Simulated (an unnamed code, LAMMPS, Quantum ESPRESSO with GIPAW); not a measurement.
# Al8Ba4O16: which units give the 27Al lines?

The model is an aluminate glass of 28 atoms, Al8Ba4O16, relaxed by DFT. Its 27Al parameters were calculated by GIPAW (PBE, shifts against aqueous Al3+), field gradients by PAW.

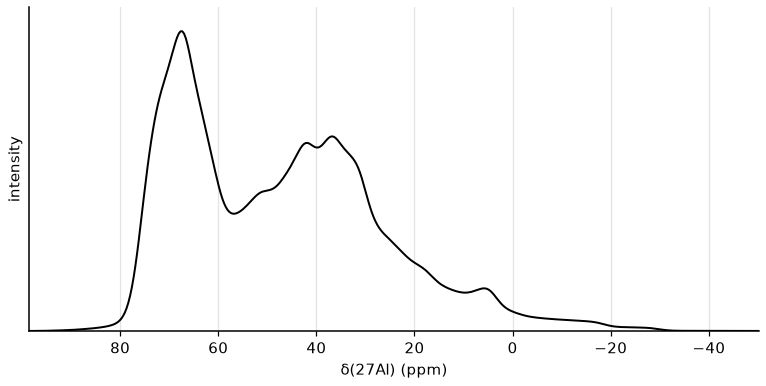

Simulated spectrum: 27Al fast MAS, 11.7 T (129.9 MHz), central transition to second order, lines broadened by 4 ppm; rigid lattice, with dipolar and J couplings and satellite transitions left out. Well-separated maxima, weaker and overlapping ones left out (ppm: height): 67.7: 1.00, 36.8: 0.65.

```csv
line,δ_iso (ppm),span on the shift scale (ppm),|C_Q| (MHz),η_Q
1,86.8,57.3,9.52,0.02
2,79.8,45.8,9.26,0.62
3,78.1,32.9,5.29,0.31
4,74.0,20.2,3.70,0.96
5,72.6,55.9,7.37,0.96
6,72.0,53.2,7.67,0.65
7,44.6,61.6,8.85,0.65
8,43.7,81.0,4.99,0.75
```

**Question.** What surrounds the Al atoms behind each line?

In the model: Al[4]: lines 1, 2, 3, 4, 5, 6; Al[5]: lines 7, 8. The classes stand apart in shift or in quadrupolar coupling.

```csv
atom,surroundings,further,mean bond (Å),bridge angle (°),δ_iso (ppm)
Al2,Al[4],next 5 Al (an anion bridges three) (a shared edge),1.761,136,86.8
Al7,Al[4],next 5 Al (an anion bridges three) (a shared edge),1.768,111,79.8
Al5,Al[4],next 4 Al (an anion bridges three),1.790,150,78.1
Al3,Al[4],next 5 Al (an anion bridges three),1.793,141,74.0
Al8,Al[4],next 5 Al (an anion bridges three),1.789,140,72.6
Al4,Al[4],next 6 Al (an anion bridges three),1.829,-,72.0
Al6,Al[5],next 4 Al (an anion bridges three) (a shared edge),1.910,92,44.6
Al1,Al[5],next 6 Al (an anion bridges three) (a shared edge),1.887,113,43.7
```

Higher coordination shields Al: the mean shift drops by 33 ppm for each further neighbour. Over the 6 sites of class Al[4], δ_iso falls with the mean bond length, by 1.9 ppm for each 0.01 Å (correlation -0.82; few points, so a rough guide). The shares of structural units belong to this one small cell, cooled at 20 K/ps, and are not those of a real glass; strain and the lack of motion tend to raise C_Q of tetrahedral and modifier sites. Non-bridging oxygen on aluminium is rare in real glasses unless modifiers are in large excess, and a fast quench makes more of it. In tests on four oxide crystals this set-up gave field gradients 4 to 9 % above those of a second PAW code at oxygen, and 6 % below at Al in corundum. Spin-orbit coupling is missing, which matters for the heavy atoms and their light neighbours. The k mesh (2×2×2, shifted) is coarse and was not converged for this cell. The reference line of 27Al has a scatter of 4.0 ppm.

Wall times in the study that this comes from, which may hold more runs than are used here (PBE, BaAl2O4, 28 atoms, k-mesh 2×2×2), on shared hosts:

| program | run | cutoff | hardware | wall time |
| --- | --- | --- | --- | --- |
| unnamed code | SCF and fields at the nuclei | 420 eV | 8 threads of Arm Neoverse V1 | 6.2 s |

Each time is that of one step. Some steps read the files of earlier runs, which need not all be listed here.

[Logs are printed without paths, hosts, clocks, repeated set-up lines and the standing remarks that a program may print on its own settings, such as how far it seeks lower states.]

[Hosts, paths, dates, database ids (printed as entryN), source tags and the programs' standing remarks are cut or masked in the printed files.]

[Where a shifted k mesh is named, it is that of the shielding runs; field gradients and relaxations by the unnamed code can have run on the unshifted mesh.]

[This study's Quantum ESPRESSO runs used a patched development version (8.0dev).]
